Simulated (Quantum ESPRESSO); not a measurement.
# Energy and gap at +3 % biaxial strain: 2H-WSTe, 1 layer

**Set-up.** Quantum ESPRESSO 7.5 driven by ASE, PBE, GBRV ultrasoft, ESM (bc1); atomic heights clamped; cell area 9.815 Å² at zero strain.

| strain (%) | energy (meV a cell) | gap on the mesh (eV) |
| --- | --- | --- |
| −3 | 128.63 | 1.455 |
| −1.5 | 35.71 | 1.356 |
| 0 | 0.00 | 1.214 |
| +1.5 | 15.46 | 1.018 |

One more run was made and is withheld. What are energy and gap at +3 %, and how stiff is the sheet?

By hand: About zero, E'' = (35.71 + 15.46 − 2 × 0.00)/1.5² = 22.74 meV per %² and E' = (15.46 − 35.71)/3 = −6.75 meV per %. With E = A K ε², where K = (C11 + C22)/2 + C12 (C11 + C12 for a hexagonal sheet), K = 22.74 × 10/(2 × 9.815) × 16.02 = 186 N/m. The parabola gives E(+3 %) = 0.00 + 3 × (−6.75) + 4.5 × 22.74 = 82.1 meV. Continuing the last slope, the gap is 2 × 1.018 − 1.214 = 0.822 eV.

**The withheld run.** E = 76.4 meV and the gap 0.841 eV. The parabola misses by +5.7 meV, too high, since bonds soften under tension. The gap's line misses by −0.019 eV.

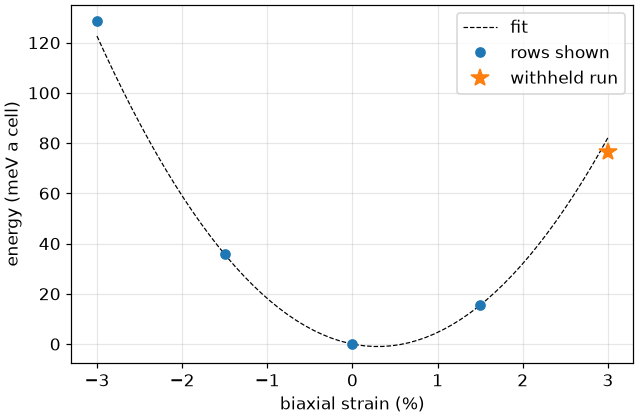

The rows shown, the fit and the withheld run.

Caveats: Clamped heights stiffen sheets with several planes. Semilocal gap, no spin-orbit coupling.

The run (Quantum ESPRESSO, whole script of 5 runs, PBE, TeWS, k-mesh 12×12×1, cutoff 40 Ry) took 4.3 min on 2 MPI ranks of Arm Neoverse V2, shared host.
